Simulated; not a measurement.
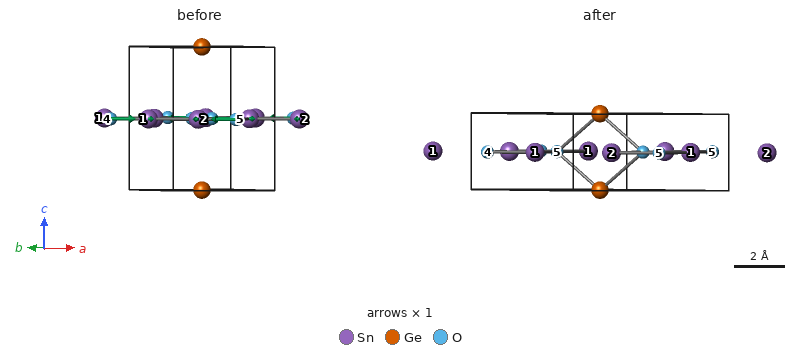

The structure of a crystal of Sn2GeO2 (a generated structure, set up in Cmmm) (coarse preliminary run) before (left) and after (right) a relaxation, at one scale. The green arrows give the displacements (the part carried along by the change of the cell is left out), at their true length.

The picture is a ball-and-stick view of the cell of the calculation, seen from a free direction.

All numbers below come from DFT PBE, scalar-relativistic, plane waves, PAW. Set-up: plane-wave cutoff 420 eV; k-point mesh 4 × 4 × 4; occupations gaussian; smearing width 0.1 eV; no spin polarisation; cell and atoms relaxed; force threshold 0.04 eV/Å; at most 70 steps.

### Summarise the run.

The largest moves relative to the cell, 1.15 Å, are those of O atoms. By element the largest moves are O 1.15 Å, Sn 0.26 Å. Ge stays in place. The drawn cell changes as follows: a = b 4.188 → 6.282 Å (+50.0 %), c 5.779 → 3.085 Å (−46.6 %), γ 102.2° → 134.1°; the volume changes by −11.8 %. Some distances before and after: O–O 0.884 → 3.860 Å, Sn–Sn 2.232 → 3.434 Å, Ge–O 2.923 → 2.471 Å, O–Sn 1.703 → 2.138 Å. Bonds break, among them: O–O (0.88 → 3.86 Å). The space group stays Cmmm (No. 65). The energy falls by 5617 meV per atom in 34 accepted moves (38 points after the start). Largest force component: 88 eV/Å at the start, 0.0024 eV/Å at the end. The pressure goes from 95.04 to 0.04 GPa. The SCF was repeated 4 times at an unchanged geometry on a basis and grid sized afresh for the cell, which shifted the energy by 275 meV per atom at most.

Limits of the set-up: the k-point mesh is coarse for a cell with partly filled bands.

Time and hardware: the PBE cell relaxation behind this (5 atoms in its input) took 3.1 min of wall time on one thread of Arm Neoverse V1, with a peak memory of 0.4 GiB. Command: `dft run input.yaml --threads 1 --pin off --max-ram 2560MiB --backend cpu --events-out ev --progress --plain --runs-dir out`. The host was shared, and the program was a development build.
